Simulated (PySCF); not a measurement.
**Solver options tried on SiCl**

Aim: find out which solver settings change the answer for SiCl.

Program: PySCF 2.14.0. Level of theory: method and basis as typed in the scripts. These are calculated values, not measurements.

3 further runs of the same task are left out: 3 that didn't finish.

### 1 The starting structure

SiCl: 2 atoms, charge 0, spin multiplicity 2.

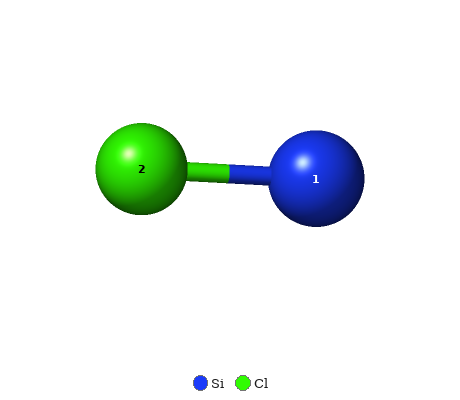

The starting geometry (silicon blue, chlorine green); atoms are numbered from 1 in the order of the file.

### 2 The base run

Input file input.py:

```python
from pyscf import gto, dft

mol = gto.M(
    atom='Si 0 0 0; Cl 0 0 1.877',
    basis='sbkjc',
    ecp={'Si': 'sbkjc', 'Cl': 'sbkjc'},
    charge=0,
    spin=1,
    verbose=3,
)
mf = dft.UKS(mol, xc='camb3lyp')
mf.kernel()
mf.dip_moment()
print('orbital energies (hartree):', [e[max(0, n-3):n+3].round(4) for e, n in zip(mf.mo_energy, mol.nelec)])
```

Command:

```console
$ OMP_NUM_THREADS=1 python input.py
```

Its log is not repeated here.

It gives: E(SCF) = -18.655733 Eh, ⟨S²⟩ = 0.751, μ = 0.44 D.

The bond length is a typed value, not an optimised one.

### 3 Level shift 0.1 hartree

Variant 1 changes level shift: none → 0.1 hartree.

Edit input.py of step 2 so:

```diff
@@ -11,2 +11,3 @@
 mf = dft.UKS(mol, xc='camb3lyp')
+mf.level_shift = 0.1
 mf.kernel()
```

Command:

```console
$ OMP_NUM_THREADS=1 python input.py
```

Log:

```text
converged SCF energy = -18.6557328663331  <S^2> = 0.75128711  2S+1 = 2.0012867
Dipole moment(X, Y, Z, Debye):  0.00000,  0.00000, -0.44483
orbital energies (hartree): [array([-0.454 , -0.3882, -0.2297, -0.0686,  0.0517,  0.2003]), array([-0.4521, -0.4402, -0.3639, -0.0572, -0.0296,  0.0581])]
```

Run time: 1.3 s. Hardware: 1 thread of Arm Neoverse V2, shared host.

This run: E(SCF) = -18.655733 Eh (no change), ⟨S²⟩ = 0.751, μ = 0.44 D.

### 4 Damping 0.8

Variant 2 changes damping: none → 0.8.

Edit input.py of step 2 so:

```diff
@@ -11,2 +11,4 @@
 mf = dft.UKS(mol, xc='camb3lyp')
+mf.damp = 0.8
+mf.diis_start_cycle = 8
 mf.kernel()
```

Command:

```console
$ OMP_NUM_THREADS=1 python input.py
```

Log:

```text
converged SCF energy = -18.6557328663864  <S^2> = 0.75128713  2S+1 = 2.0012867
Dipole moment(X, Y, Z, Debye):  0.00000,  0.00000, -0.44483
orbital energies (hartree): [array([-0.454 , -0.3882, -0.2297, -0.0686,  0.0517,  0.2003]), array([-0.4521, -0.4402, -0.3639, -0.0572, -0.0296,  0.0581])]
```

Wall time 1.5 s (1 thread of Arm Neoverse V2, shared host).

Result: E(SCF) = -18.655733 Eh (no change), ⟨S²⟩ = 0.751, μ = 0.44 D.

The script also starts DIIS later, which adds to the count of cycles.

### 5 Initial guess mod_huckel

Variant 3 changes initial guess: minao → mod_huckel.

Edit input.py of step 2 so:

```diff
@@ -11,2 +11,3 @@
 mf = dft.UKS(mol, xc='camb3lyp')
+mf.init_guess = 'mod_huckel'
 mf.kernel()
```

Command:

```console
$ OMP_NUM_THREADS=1 python input.py
```

Log:

```text
converged SCF energy = -18.6557328790644  <S^2> = 0.75128718  2S+1 = 2.0012868
Dipole moment(X, Y, Z, Debye):  0.00000, -0.00000, -0.44483
orbital energies (hartree): [array([-0.454 , -0.3882, -0.2297, -0.0686,  0.0517,  0.2003]), array([-0.4521, -0.4402, -0.3639, -0.0572, -0.0296,  0.0581])]
```

It took 1.2 s on 1 thread of Arm Neoverse V2, shared host.

This run: E(SCF) = -18.655733 Eh (no change), ⟨S²⟩ = 0.751, μ = 0.44 D.

### 6 Cycle limit 200

Variant 4 changes cycle limit: 50 → 200.

Edit input.py of step 2 so:

```diff
@@ -11,2 +11,3 @@
 mf = dft.UKS(mol, xc='camb3lyp')
+mf.max_cycle = 200
 mf.kernel()
```

Command:

```console
$ OMP_NUM_THREADS=1 python input.py
```

Log:

```text
converged SCF energy = -18.6557328663871  <S^2> = 0.75128717  2S+1 = 2.0012868
Dipole moment(X, Y, Z, Debye):  0.00000,  0.00000, -0.44483
orbital energies (hartree): [array([-0.454 , -0.3882, -0.2297, -0.0686,  0.0517,  0.2003]), array([-0.4521, -0.4402, -0.3639, -0.0572, -0.0296,  0.0581])]
```

It took 1.3 s on 1 thread of Arm Neoverse V2, shared host.

This run: E(SCF) = -18.655733 Eh (no change), ⟨S²⟩ = 0.751, μ = 0.44 D.

### 7 Side by side

| run | E(SCF) (hartree) | from base (eV) | SCF dipole (D) |
| --- | --- | --- | --- |
| base | -18.655733 | 0 | 0.44 |
| level shift 0.1 hartree | -18.655733 | 0.0000 | 0.44 |
| damping 0.8 | -18.655733 | 0.0000 | 0.44 |
| initial guess mod_huckel | -18.655733 | 0.0000 | 0.44 |
| cycle limit 200 | -18.655733 | 0.0000 | 0.44 |

Wall time on 1 thread of Arm Neoverse V2, shared host, start-up included: base 1.3 s; level shift 0.1 hartree 1.3 s; damping 0.8 1.5 s; initial guess mod_huckel 1.2 s; cycle limit 200 1.3 s.

**Reading.** With level shift 0.1 hartree or damping 0.8 or initial guess mod_huckel or cycle limit 200 the SCF ends at the base energy.
